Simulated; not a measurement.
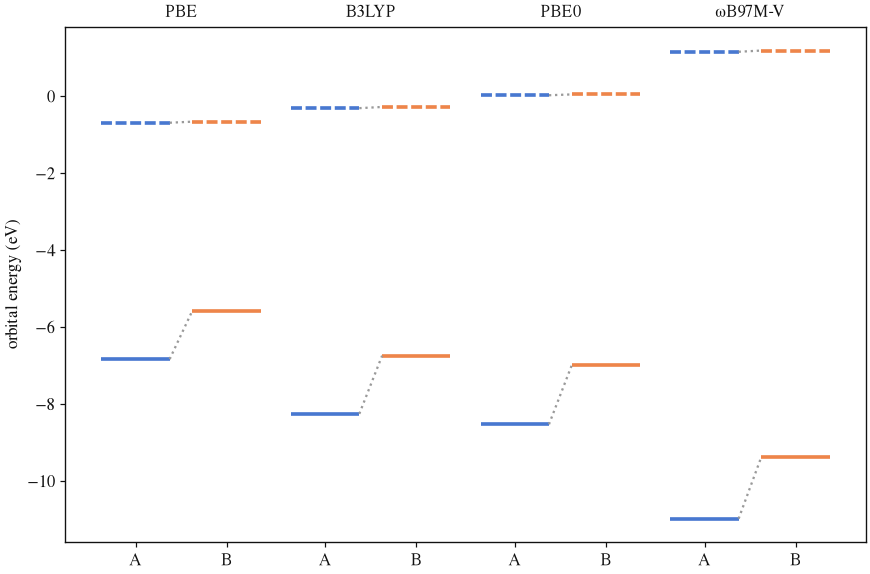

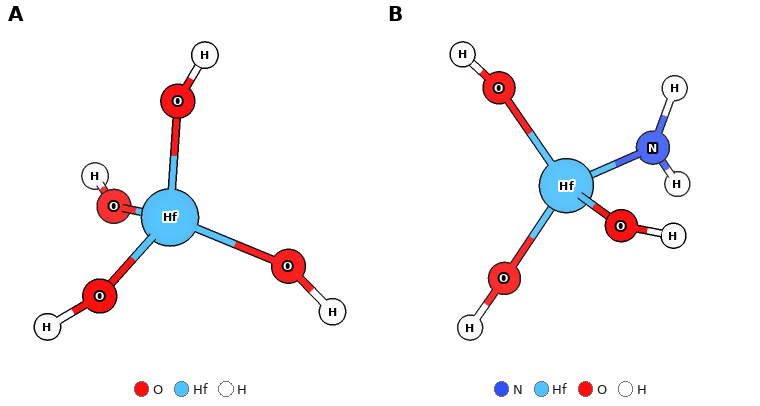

One change: A, HfH₄O₄ (SMILES [OH][Hf]([OH])([OH])[OH]), becomes B, HfNH₅O₃ (SMILES [NH2][Hf]([OH])([OH])[OH]). OH on Hf is replaced by NH₂. HOMO (solid) and LUMO (dashed) computed in def2-TZVPP at PBE0-D4/def2-TZVP geometries, both minima by their frequencies, gas phase. Empty levels above zero depend strongly on the basis.

### What does the change do to HOMO and LUMO?

PBE: the HOMO rises by 1.26 eV, the LUMO rises by 0.03 eV, and the separation goes from 6.14 to 4.91 eV. B3LYP: the HOMO rises by 1.51 eV, the LUMO rises by 0.03 eV, and the separation goes from 7.94 to 6.46 eV. PBE0: the HOMO rises by 1.53 eV, the LUMO rises by 0.02 eV, and the separation goes from 8.55 to 7.04 eV. ωB97M-V: the HOMO rises by 1.61 eV, the LUMO rises by 0.03 eV, and the separation goes from 12.14 to 10.56 eV.

### Do the functionals agree on the effect?

They agree on the direction for both levels; the HOMO shift lies between 1.26 and 1.61 eV and the LUMO shift between 0.02 and 0.03 eV, while the separations themselves differ by up to 6.0 eV between functionals.

Caveats: core potentials past krypton; spin-orbit coupling is left out, and with Hf it can shift these values.
